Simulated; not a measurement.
# Dielectric response of SrTe (110) films, part 3 of 4

How well do thin rocksalt SrTe (110) films screen a perpendicular field?

Plane-wave DFT, PBEsol, built-in PAW.

So far, equivalent conductor thickness p/(ε₀AE) (Å): step 5 (response with the atoms held, 10 atoms, units 5) 10.7; step 8 (ions relaxed) 12.1.

**9. Relaxation, 16 atoms, units 8**

This step: plane-wave DFT, PBEsol, built-in PAW.

System of this step: SrTe (110), 8 units. The cell holds 16 atoms: 8 Sr and 8 Te. Cell: a = 4.709 Å, b = 6.660 Å, c = 34.483 Å, α = 90.0°, β = 90.0°, γ = 90.0°. It derives from SrTe (rocksalt SrTe). Vacuum lies along c.

The next thickness, treated alike, so that differences show the interior and the faces cancel.

input.yaml

```yaml
crystal:
  lattice:
    - [4.70933116, 0.0, 0.0]
    - [0.0, 6.66, 0.0]
    - [0.0, 0.0, 34.4826590695]
  atoms:
    - { symbol: Sr, position: [0.5, 0.5, 0.2610007535] }
    - { symbol: Te, position: [0.5, 0.0, 0.2610007535] }
    - { symbol: Sr, position: [0.0, 0.0, 0.3292862525] }
    - { symbol: Te, position: [0.0, 0.5, 0.3292862525] }
    - { symbol: Sr, position: [0.5, 0.5, 0.3975717515] }
    - { symbol: Te, position: [0.5, 0.0, 0.3975717515] }
    - { symbol: Sr, position: [0.0, 0.0, 0.4658572505] }
    - { symbol: Te, position: [0.0, 0.5, 0.4658572505] }
    - { symbol: Sr, position: [0.5, 0.5, 0.5341427495] }
    - { symbol: Te, position: [0.5, 0.0, 0.5341427495] }
    - { symbol: Sr, position: [0.0, 0.0, 0.6024282485] }
    - { symbol: Te, position: [0.0, 0.5, 0.6024282485] }
    - { symbol: Sr, position: [0.5, 0.5, 0.6707137475] }
    - { symbol: Te, position: [0.5, 0.0, 0.6707137475] }
    - { symbol: Sr, position: [0.0, 0.0, 0.7389992465] }
    - { symbol: Te, position: [0.0, 0.5, 0.7389992465] }
kpoints:
  mp_grid: { grid: [6, 4, 1] }
hamiltonian:
  xc: pbesol
scf:
  occupations: { method: fixed }
  convergence: { dr2_threshold: 1.0e-09 }
efield:
  axis: 3
  dipole_correction: true
  ramp_position: 0.97
  ramp_width: 0.06
relax:
  f_tol: 0.003
  max_steps: 100
output:
  eigenvalues: true
  write_potential: true
  write_density: true
  volumetric_format: npy
  elf: true
```

Started as:

```
$ dft run input.yaml --threads 4 --pin off --max-ram 12288MiB --backend cpu --events-out ev --progress --plain --runs-dir out
```

Numbers of over 12 decimals in the logs are rounded to 6 here.

The program printed:

```text
[...]
Crystal: 16 atoms, lattice volume = 1081.519 Å³
Basis set: ecut = 420 eV, 21155 PW (Γ), exchange–correlation on 64×90×480 points (8 copies of the dense FFT grid, shifted against one another)
Bands: 125, of which v1, the nominal top of the filled ones, is band 104 counted from 1 (103 counted from 0)
Symmetry: 4 space group operations
k-points: 12 of 24
[...]
- { symbol: Sr, position: [0.5, 0.5, 0.534959] }
    - { symbol: Te, position: [0.5, 0.0, 0.533053] }
    - { symbol: Sr, position: [0.0, 0.0, 0.599169] }
    - { symbol: Te, position: [0.0, 0.5, 0.601802] }
    - { symbol: Sr, position: [0.5, 0.5, 0.672042] }
    - { symbol: Te, position: [0.5, 0.0, 0.667599] }
    - { symbol: Sr, position: [0.0, 0.0, 0.729611] }
    - { symbol: Te, position: [0.0, 0.5, 0.737288] }
[key lines of the parts left out:]
SCF converged after 6 iterations
Free energy (F): -83175.166872 eV
Fermi energy:    1.898964 eV
Dipole field:    D = 0.000000 V/Å  (p = 0.000000 e·Å, saw-weighted, corrected)
Work function:   Φ+ = 4.1988 eV   Φ− = 4.1988 eV
```

Run time: 6.2 min. Hardware: 4 threads of Arm Neoverse V1, shared host; peak memory 3.2 GiB; 24 min of CPU time.

Step by step:

| step | energy less that of the first step (eV) | largest force component (eV/Å) |
| --- | --- | --- |
| 1 | 0.0000 | 0.7421 |
| 2 | -0.2032 | 0.1184 |
| 3 | -0.2322 | 0.0285 |
| 4 | -0.2327 | 0.0087 |
| 5 | -0.2327 | 0.0010 |

The run keeps the 4 symmetry operations that it works with, so distortions that break them were not tested.

The atoms that moved most (Å):

| atom | dx | dy | dz | length |
| --- | --- | --- | --- | --- |
| Sr15 | 0.000 | 0.000 | -0.324 | 0.324 |
| Sr1 | 0.000 | 0.000 | 0.324 | 0.324 |
| Sr5 | 0.000 | 0.000 | 0.112 | 0.112 |
| Sr11 | 0.000 | 0.000 | -0.112 | 0.112 |
| Te4 | 0.000 | 0.000 | 0.107 | 0.107 |
| Te14 | 0.000 | 0.000 | -0.107 | 0.107 |
| Te16 | 0.000 | 0.000 | -0.059 | 0.059 |
| Te2 | 0.000 | 0.000 | 0.059 | 0.059 |

Final coordinates:

```cif
data_structure
_symmetry_space_group_name_H-M 'P 1'
_symmetry_Int_Tables_number 1
_cell_length_a 4.7093
_cell_length_b 6.6600
_cell_length_c 34.4827
_cell_angle_alpha 90.000
_cell_angle_beta 90.000
_cell_angle_gamma 90.000
_cell_volume 1081.52
loop_
_atom_site_label
_atom_site_type_symbol
_atom_site_fract_x
_atom_site_fract_y
_atom_site_fract_z
_atom_site_occupancy
Sr1 Sr 0.50000 0.50000 0.27039 1
Te2 Te 0.50000 0.00000 0.26271 1
Sr3 Sr 0.00000 0.00000 0.32796 1
Te4 Te 0.00000 0.50000 0.33240 1
Sr5 Sr 0.50000 0.50000 0.40083 1
Te6 Te 0.50000 0.00000 0.39820 1
Sr7 Sr 0.00000 0.00000 0.46504 1
Te8 Te 0.00000 0.50000 0.46695 1
Sr9 Sr 0.50000 0.50000 0.53496 1
Te10 Te 0.50000 0.00000 0.53305 1
Sr11 Sr 0.00000 0.00000 0.59917 1
Te12 Te 0.00000 0.50000 0.60180 1
Sr13 Sr 0.50000 0.50000 0.67204 1
Te14 Te 0.50000 0.00000 0.66760 1
Sr15 Sr 0.00000 0.00000 0.72961 1
Te16 Te 0.00000 0.50000 0.73729 1
```

The relaxation took 5 steps and lowered the energy by 0.23 eV; the largest force on the free atoms ends at 9.6e-4 eV/Å.

The gap is 1.42 eV, with the valence edge 4.20 eV and the conduction edge 2.78 eV under the upper vacuum level.

**10. Atoms held, 16 atoms, units 8, field 0.1 V/Å**

input.yaml

```yaml
crystal:
  lattice:
    - [4.70933116, 0.0, 0.0]
    - [0.0, 6.66, 0.0]
    - [0.0, 0.0, 34.4826590695]
  atoms:
    - { symbol: Sr, position: [0.5, 0.5, 0.2703886496] }
    - { symbol: Te, position: [0.5, 0.0, 0.2627124508] }
    - { symbol: Sr, position: [0.0, 0.0, 0.3279575793] }
    - { symbol: Te, position: [0.0, 0.5, 0.3324010182] }
    - { symbol: Sr, position: [0.5, 0.5, 0.4008314071] }
    - { symbol: Te, position: [0.5, 0.0, 0.3981984564] }
    - { symbol: Sr, position: [0.0, 0.0, 0.4650408702] }
    - { symbol: Te, position: [0.0, 0.5, 0.4669469582] }
    - { symbol: Sr, position: [0.5, 0.5, 0.5349591291] }
    - { symbol: Te, position: [0.5, 0.0, 0.533053043] }
    - { symbol: Sr, position: [0.0, 0.0, 0.5991685937] }
    - { symbol: Te, position: [0.0, 0.5, 0.6018015444] }
    - { symbol: Sr, position: [0.5, 0.5, 0.6720424166] }
    - { symbol: Te, position: [0.5, 0.0, 0.6675989846] }
    - { symbol: Sr, position: [0.0, 0.0, 0.7296113498] }
    - { symbol: Te, position: [0.0, 0.5, 0.7372875491] }
kpoints:
  mp_grid: { grid: [6, 4, 1] }
hamiltonian:
  xc: pbesol
scf:
  occupations: { method: fixed }
  convergence: { dr2_threshold: 1.0e-10 }
efield:
  axis: 3
  dipole_correction: true
  ramp_position: 0.97
  ramp_width: 0.06
  amplitude: 0.1
output:
  write_potential: true
  write_density: true
  volumetric_format: npy
```

The program printed:

```text
[...]
Crystal: 16 atoms, lattice volume = 1081.519 Å³
Basis set: ecut = 420 eV, 21155 PW (Γ)
Bands: 125, of which v1, the nominal top of the filled ones, is band 104 counted from 1 (103 counted from 0)
Symmetry: 4 space group operations
k-points: 12 of 24
[...]
k-point 0: bands = [... 100 lower, 1.4992, 1.5080, 1.7629, 2.0078, 3.3534, 3.7330, 3.8770, 4.0843, ... 17 higher]
  k-point 1: bands = [... 100 lower, 1.2724, 1.4646, 1.6749, 1.9228, 3.4864, 3.9076, 4.0229, 4.3290, ... 17 higher]
  k-point 2: bands = [... 100 lower, 1.2012, 1.4190, 1.5991, 1.8495, 3.7430, 3.8664, 4.1630, 4.4517, ... 17 higher]
  k-point 11: bands = [... 100 lower, 0.6848, 0.9291, 1.0911, 1.3558, 4.2792, 4.5787, 5.1265, 5.2188, ... 17 higher]
[key lines of the parts left out:]
SCF converged after 14 iterations
Free energy (F): -83175.181355 eV
Fermi energy:    2.007782 eV
Dipole field:    D = 0.048087 V/Å  (p = 0.287407 e·Å, saw-weighted, corrected)
```

Wall time 1.8 min (4 threads); peak memory 3.4 GiB; 7 min of CPU time.

The dipole is 0.287 e·Å, and the gap on the mesh 1.293 eV.

**11. Atoms held, 16 atoms, units 8, field -0.1 V/Å**

input.yaml: that of step 10 with these lines changed.

```diff
@@ -34,3 +34,3 @@
   ramp_width: 0.06
-  amplitude: 0.1
+  amplitude: -0.1
 output:
```

The program printed:

```text
[...]
Crystal: 16 atoms, lattice volume = 1081.519 Å³
Basis set: ecut = 420 eV, 21155 PW (Γ)
Bands: 125, of which v1, the nominal top of the filled ones, is band 104 counted from 1 (103 counted from 0)
Symmetry: 4 space group operations
k-points: 12 of 24
[...]
k-point 0: bands = [... 100 lower, 1.4992, 1.5080, 1.7628, 2.0078, 3.3534, 3.7330, 3.8770, 4.0843, ... 17 higher]
  k-point 1: bands = [... 100 lower, 1.2724, 1.4646, 1.6749, 1.9228, 3.4864, 3.9076, 4.0228, 4.3290, ... 17 higher]
  k-point 2: bands = [... 100 lower, 1.2012, 1.4190, 1.5991, 1.8495, 3.7430, 3.8664, 4.1630, 4.4517, ... 17 higher]
  k-point 11: bands = [... 100 lower, 0.6848, 0.9291, 1.0911, 1.3558, 4.2792, 4.5787, 5.1265, 5.2188, ... 17 higher]
[key lines of the parts left out:]
SCF converged after 14 iterations
Free energy (F): -83175.181355 eV
Fermi energy:    2.007788 eV
Dipole field:    D = -0.048086 V/Å  (p = -0.287404 e·Å, saw-weighted, corrected)
```

It took 1.8 min on 4 threads; peak memory 3.4 GiB; 7 min of CPU time.

The dipole is -0.287 e·Å, and the gap on the mesh 1.293 eV.

**12. Response with the atoms held, 16 atoms, units 8**

This step: plane-wave DFT, PBEsol, built-in PAW; response to a field along the normal, atoms held.

Local field over the applied field, running mean. From the potentials at -0.1 and 0.1 V/Å; running mean over 2.355 Å, taken twice. The local field over applied field by z:

| z (Å) | local field over applied field |
| --- | --- |
| 6 | 0.903 |
| 8 | 0.443 |
| 10 | 0.129 |
| 12 | 0.167 |
| 14 | 0.158 |
| 16 | 0.159 |
| 18 | 0.162 |
| 20 | 0.155 |
| 22 | 0.171 |
| 24 | 0.129 |
| 26 | 0.319 |
| 28 | 0.827 |
| 30 | 0.991 |

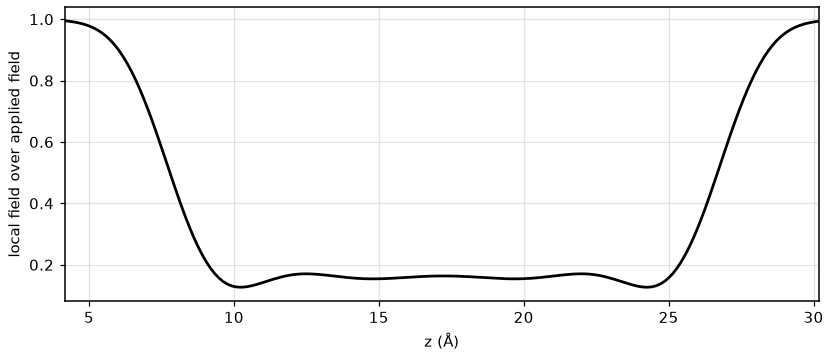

Local field over applied field, plotted against z.

The induced dipole is that of a conductor 16.58 Å thick.

**13. Relaxing the slab, 24 atoms, units 12**

This step: plane-wave DFT, PBEsol, built-in PAW.

System of this step: SrTe (110), 12 units. The cell holds 24 atoms: 12 Sr and 12 Te. Cell: a = 4.709 Å, b = 6.660 Å, c = 43.901 Å, α = 90.0°, β = 90.0°, γ = 90.0°. It derives from SrTe (rocksalt SrTe). Vacuum lies along c.

The next thickness, treated alike, so that differences show the interior and the faces cancel.

input.yaml

```yaml
crystal:
  lattice:
    - [4.70933116, 0.0, 0.0]
    - [0.0, 6.66, 0.0]
    - [0.0, 0.0, 43.9013213949]
  atoms:
    - { symbol: Sr, position: [0.5, 0.5, 0.2050052188] }
    - { symbol: Te, position: [0.5, 0.0, 0.2050052188] }
    - { symbol: Sr, position: [0.0, 0.0, 0.2586406336] }
    - { symbol: Te, position: [0.0, 0.5, 0.2586406336] }
    - { symbol: Sr, position: [0.5, 0.5, 0.3122760484] }
    - { symbol: Te, position: [0.5, 0.0, 0.3122760484] }
    - { symbol: Sr, position: [0.0, 0.0, 0.3659114631] }
    - { symbol: Te, position: [0.0, 0.5, 0.3659114631] }
    - { symbol: Sr, position: [0.5, 0.5, 0.4195468779] }
    - { symbol: Te, position: [0.5, 0.0, 0.4195468779] }
    - { symbol: Sr, position: [0.0, 0.0, 0.4731822926] }
    - { symbol: Te, position: [0.0, 0.5, 0.4731822926] }
    - { symbol: Sr, position: [0.5, 0.5, 0.5268177074] }
    - { symbol: Te, position: [0.5, 0.0, 0.5268177074] }
    - { symbol: Sr, position: [0.0, 0.0, 0.5804531221] }
    - { symbol: Te, position: [0.0, 0.5, 0.5804531221] }
    - { symbol: Sr, position: [0.5, 0.5, 0.6340885369] }
    - { symbol: Te, position: [0.5, 0.0, 0.6340885369] }
    - { symbol: Sr, position: [0.0, 0.0, 0.6877239516] }
    - { symbol: Te, position: [0.0, 0.5, 0.6877239516] }
    - { symbol: Sr, position: [0.5, 0.5, 0.7413593664] }
    - { symbol: Te, position: [0.5, 0.0, 0.7413593664] }
    - { symbol: Sr, position: [0.0, 0.0, 0.7949947812] }
    - { symbol: Te, position: [0.0, 0.5, 0.7949947812] }
kpoints:
  mp_grid: { grid: [6, 4, 1] }
hamiltonian:
  xc: pbesol
scf:
  occupations: { method: fixed }
  convergence: { dr2_threshold: 1.0e-09 }
efield:
  axis: 3
  dipole_correction: true
  ramp_position: 0.97
  ramp_width: 0.06
relax:
  f_tol: 0.003
  max_steps: 100
output:
  eigenvalues: true
  dos: { projected: true, e_range: [-7, 7] }
  write_potential: true
  write_density: true
  volumetric_format: npy
checkpoint:
  write: rel12.run
  compress: false
  write_wavefunctions: false
```

The program printed:

```text
[...]
Crystal: 24 atoms, lattice volume = 1376.927 Å³
Basis set: ecut = 420 eV, 26927 PW (Γ), exchange–correlation on 64×90×600 points (8 copies of the dense FFT grid, shifted against one another)
Bands: 188, of which v1, the nominal top of the filled ones, is band 156 counted from 1 (155 counted from 0)
Symmetry: 4 space group operations
k-points: 12 of 24
[...]
- { symbol: Sr, position: [0.5, 0.5, 0.632969] }
    - { symbol: Te, position: [0.5, 0.0, 0.631948] }
    - { symbol: Sr, position: [0.0, 0.0, 0.683878] }
    - { symbol: Te, position: [0.0, 0.5, 0.685674] }
    - { symbol: Sr, position: [0.5, 0.5, 0.740858] }
    - { symbol: Te, position: [0.5, 0.0, 0.737531] }
    - { symbol: Sr, position: [0.0, 0.0, 0.786233] }
    - { symbol: Te, position: [0.0, 0.5, 0.792155] }
[key lines of the parts left out:]
SCF converged after 7 iterations
Free energy (F): -124764.000431 eV
Fermi energy:    2.973109 eV
Dipole field:    D = -0.000000 V/Å  (p = -0.000002 e·Å, saw-weighted, corrected)
Work function:   Φ+ = 4.2000 eV   Φ− = 4.2000 eV
```

The job ended after 14 min (4 threads; peak memory 5.5 GiB).

Step by step:

| step | energy less that of the first step (eV) | largest force component (eV/Å) |
| --- | --- | --- |
| 1 | 0.0000 | 0.7417 |
| 2 | -0.2023 | 0.1174 |
| 3 | -0.2387 | 0.0309 |
| 4 | -0.2401 | 0.0107 |
| 5 | -0.2401 | 0.0023 |

Forces are held to the 4 operations that the run works with; a distortion that breaks them can't arise in this run.

The atoms that moved most (Å):

| atom | dx | dy | dz | length |
| --- | --- | --- | --- | --- |
| Sr1 | 0.000 | 0.000 | 0.385 | 0.385 |
| Sr23 | 0.000 | 0.000 | -0.385 | 0.385 |
| Sr5 | 0.000 | 0.000 | 0.169 | 0.169 |
| Sr19 | 0.000 | 0.000 | -0.169 | 0.169 |
| Te22 | 0.000 | 0.000 | -0.168 | 0.168 |
| Te4 | 0.000 | 0.000 | 0.168 | 0.168 |
| Te2 | 0.000 | 0.000 | 0.125 | 0.125 |
| Te24 | 0.000 | 0.000 | -0.125 | 0.125 |

The relaxed structure:

```cif
data_structure
_symmetry_space_group_name_H-M 'P 1'
_symmetry_Int_Tables_number 1
_cell_length_a 4.7093
_cell_length_b 6.6600
_cell_length_c 43.9013
_cell_angle_alpha 90.000
_cell_angle_beta 90.000
_cell_angle_gamma 90.000
_cell_volume 1376.93
loop_
_atom_site_label
_atom_site_type_symbol
_atom_site_fract_x
_atom_site_fract_y
_atom_site_fract_z
_atom_site_occupancy
Sr1 Sr 0.50000 0.50000 0.21377 1
Te2 Te 0.50000 0.00000 0.20784 1
Sr3 Sr 0.00000 0.00000 0.25914 1
Te4 Te 0.00000 0.50000 0.26247 1
Sr5 Sr 0.50000 0.50000 0.31612 1
Te6 Te 0.50000 0.00000 0.31433 1
Sr7 Sr 0.00000 0.00000 0.36703 1
Te8 Te 0.00000 0.50000 0.36805 1
Sr9 Sr 0.50000 0.50000 0.42103 1
Te10 Te 0.50000 0.00000 0.42040 1
Sr11 Sr 0.00000 0.00000 0.47325 1
Te12 Te 0.00000 0.50000 0.47373 1
Sr13 Sr 0.50000 0.50000 0.52675 1
Te14 Te 0.50000 0.00000 0.52627 1
Sr15 Sr 0.00000 0.00000 0.57897 1
Te16 Te 0.00000 0.50000 0.57960 1
Sr17 Sr 0.50000 0.50000 0.63297 1
Te18 Te 0.50000 0.00000 0.63195 1
Sr19 Sr 0.00000 0.00000 0.68388 1
Te20 Te 0.00000 0.50000 0.68567 1
Sr21 Sr 0.50000 0.50000 0.74086 1
Te22 Te 0.50000 0.00000 0.73753 1
Sr23 Sr 0.00000 0.00000 0.78623 1
Te24 Te 0.00000 0.50000 0.79216 1
```

Running mean over 2.355 Å of the planar mean; the ramp of the sawtooth is left out. Electron's electrostatic potential energy less the highest filled level against z:

| z (Å) | electron's electrostatic potential energy less the highest filled level (eV) |
| --- | --- |
| 5 | 4.20 |
| 10 | -3.27 |
| 15 | -2.86 |
| 20 | -2.62 |
| 25 | -2.53 |
| 30 | -2.46 |
| 35 | -1.90 |
| 40 | 4.20 |

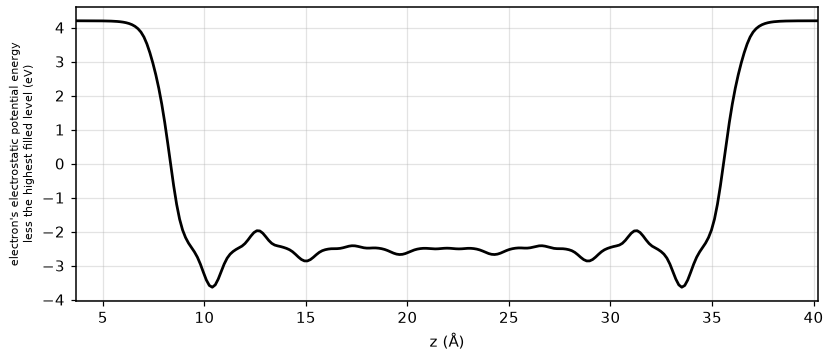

Electron's electrostatic potential energy less the highest filled level against z.

The relaxation took 5 steps and lowered the energy by 0.24 eV; the largest force on the free atoms ends at 0.0023 eV/Å.

The gap is 1.35 eV, with the valence edge 4.20 eV and the conduction edge 2.85 eV under the upper vacuum level.

**14. Atoms held, 24 atoms, units 12, field 0.1 V/Å**

input.yaml

```yaml
crystal:
  lattice:
    - [4.70933116, 0.0, 0.0]
    - [0.0, 6.66, 0.0]
    - [0.0, 0.0, 43.9013213949]
  atoms:
    - { symbol: Sr, position: [0.5, 0.5, 0.2137668869] }
    - { symbol: Te, position: [0.5, 0.0, 0.2078449814] }
    - { symbol: Sr, position: [0.0, 0.0, 0.2591419271] }
    - { symbol: Te, position: [0.0, 0.5, 0.2624691855] }
    - { symbol: Sr, position: [0.5, 0.5, 0.3161215681] }
    - { symbol: Te, position: [0.5, 0.0, 0.314325763] }
    - { symbol: Sr, position: [0.0, 0.0, 0.367031399] }
    - { symbol: Te, position: [0.0, 0.5, 0.3680518382] }
    - { symbol: Sr, position: [0.5, 0.5, 0.4210262841] }
    - { symbol: Te, position: [0.5, 0.0, 0.4204041904] }
    - { symbol: Sr, position: [0.0, 0.0, 0.4732515024] }
    - { symbol: Te, position: [0.0, 0.5, 0.4737290918] }
    - { symbol: Sr, position: [0.5, 0.5, 0.5267485012] }
    - { symbol: Te, position: [0.5, 0.0, 0.5262709068] }
    - { symbol: Sr, position: [0.0, 0.0, 0.5789737192] }
    - { symbol: Te, position: [0.0, 0.5, 0.5795958082] }
    - { symbol: Sr, position: [0.5, 0.5, 0.6329686026] }
    - { symbol: Te, position: [0.5, 0.0, 0.6319481576] }
    - { symbol: Sr, position: [0.0, 0.0, 0.6838784326] }
    - { symbol: Te, position: [0.0, 0.5, 0.6856742301] }
    - { symbol: Sr, position: [0.5, 0.5, 0.7408580773] }
    - { symbol: Te, position: [0.5, 0.0, 0.7375308107] }
    - { symbol: Sr, position: [0.0, 0.0, 0.7862331162] }
    - { symbol: Te, position: [0.0, 0.5, 0.7921550195] }
kpoints:
  mp_grid: { grid: [6, 4, 1] }
hamiltonian:
  xc: pbesol
scf:
  occupations: { method: fixed }
  convergence: { dr2_threshold: 1.0e-10 }
efield:
  axis: 3
  dipole_correction: true
  ramp_position: 0.97
  ramp_width: 0.06
  amplitude: 0.1
output:
  write_potential: true
  write_density: true
  volumetric_format: npy
```

The program printed:

```text
[...]
Crystal: 24 atoms, lattice volume = 1376.927 Å³
Basis set: ecut = 420 eV, 26927 PW (Γ)
Bands: 188, of which v1, the nominal top of the filled ones, is band 156 counted from 1 (155 counted from 0)
Symmetry: 4 space group operations
k-points: 12 of 24
[...]
k-point 0: bands = [... 152 lower, 2.6691, 2.6869, 2.7752, 3.1676, 4.3166, 4.6462, 4.7627, 5.0798, ... 28 higher]
  k-point 1: bands = [... 152 lower, 2.3687, 2.6347, 2.6846, 3.0825, 4.4578, 4.7660, 4.9973, 5.1718, ... 28 higher]
  k-point 2: bands = [... 152 lower, 2.2349, 2.5850, 2.6079, 3.0088, 4.7067, 4.9210, 5.1515, 5.2068, ... 28 higher]
  k-point 11: bands = [... 152 lower, 1.8180, 2.0866, 2.0966, 2.5120, 5.2852, 5.7361, 6.1314, 6.2200, ... 28 higher]
[key lines of the parts left out:]
SCF converged after 14 iterations
Free energy (F): -124764.021684 eV
Fermi energy:    3.167642 eV
Dipole field:    D = 0.055500 V/Å  (p = 0.422319 e·Å, saw-weighted, corrected)
```

Wall time 4.1 min (4 threads); peak memory 6 GiB.

The dipole is 0.422 e·Å, and the gap on the mesh 1.115 eV.

**15. Single point, 24 atoms, units 12, field -0.1 V/Å**

input.yaml: that of step 14 with these lines changed.

```diff
@@ -42,3 +42,3 @@
   ramp_width: 0.06
-  amplitude: 0.1
+  amplitude: -0.1
 output:
```

The program printed:

```text
[...]
Crystal: 24 atoms, lattice volume = 1376.927 Å³
Basis set: ecut = 420 eV, 26927 PW (Γ)
Bands: 188, of which v1, the nominal top of the filled ones, is band 156 counted from 1 (155 counted from 0)
Symmetry: 4 space group operations
k-points: 12 of 24
[...]
k-point 0: bands = [... 152 lower, 2.6691, 2.6869, 2.7752, 3.1677, 4.3166, 4.6462, 4.7627, 5.0798, ... 28 higher]
  k-point 1: bands = [... 152 lower, 2.3687, 2.6347, 2.6846, 3.0825, 4.4578, 4.7660, 4.9973, 5.1718, ... 28 higher]
  k-point 2: bands = [... 152 lower, 2.2349, 2.5850, 2.6079, 3.0088, 4.7067, 4.9210, 5.1515, 5.2068, ... 28 higher]
  k-point 11: bands = [... 152 lower, 1.8181, 2.0866, 2.0966, 2.5120, 5.2852, 5.7361, 6.1314, 6.2200, ... 28 higher]
[key lines of the parts left out:]
SCF converged after 14 iterations
Free energy (F): -124764.021684 eV
Fermi energy:    3.167653 eV
Dipole field:    D = -0.055500 V/Å  (p = -0.422321 e·Å, saw-weighted, corrected)
```

Wall time 4.1 min (4 threads); peak memory 6 GiB; 16 min of CPU time.

The dipole is -0.422 e·Å, and the gap on the mesh 1.115 eV.

[end of part 3 of 4]

[Logs are printed without paths, hosts, clocks, repeated set-up lines and the standing remarks that a program may print on its own settings, such as how far it seeks lower states.]

[Hosts, paths, dates, database ids (printed as entryN), source tags and the programs' standing remarks are cut or masked in the printed files.]

[Maps of the electrostatic potential energy from the program leave out the sawtooth potential of an applied field or a dipole correction, so their vacuum need not be flat; planar profiles and work functions include it.]
